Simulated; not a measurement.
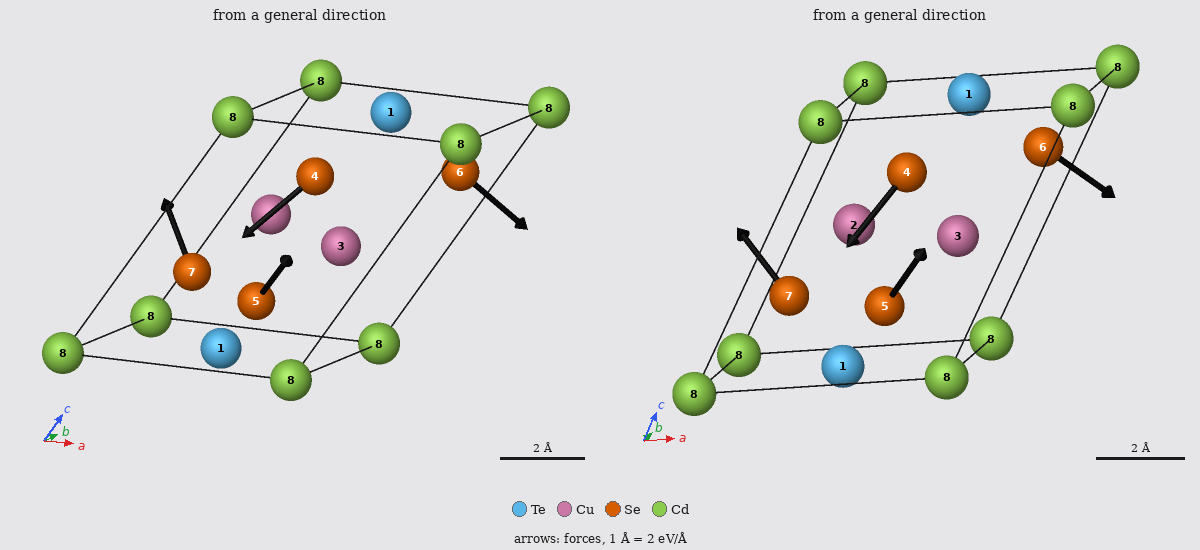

Structure drawing (spheres-only), viewed from two general directions. Lines trace the edges of the simulation cell. The arrows are the computed forces on the atoms.

System: CdCu2TeSe4. Run with an electronic-structure code, DFT, PAW plane waves, PBE and these settings: plane waves up to 420 eV, Brillouin-zone sampling on a 5×5×5 mesh, Fermi-Dirac smearing of 0.014 eV, collinear spins.

Question: Are the atoms in equilibrium?

Answer: No. The atoms still feel forces of up to about 3.9 eV/Å, far above a usual threshold of 0.01 to 0.03 eV/Å.

Question: Which atom has the biggest force on it?

Answer: All Se atoms, about 3.9 eV/Å.

Note that this is a generated cell, made by putting these elements into a known structure type (the compound may or may not exist in this form), and that it hasn't been relaxed. An electronic-structure calculation with the program was run on it.

Timing: the run behind this (8 atoms in its input) took 5 min (wall time) on one thread (processor not recorded). The program was a development build.
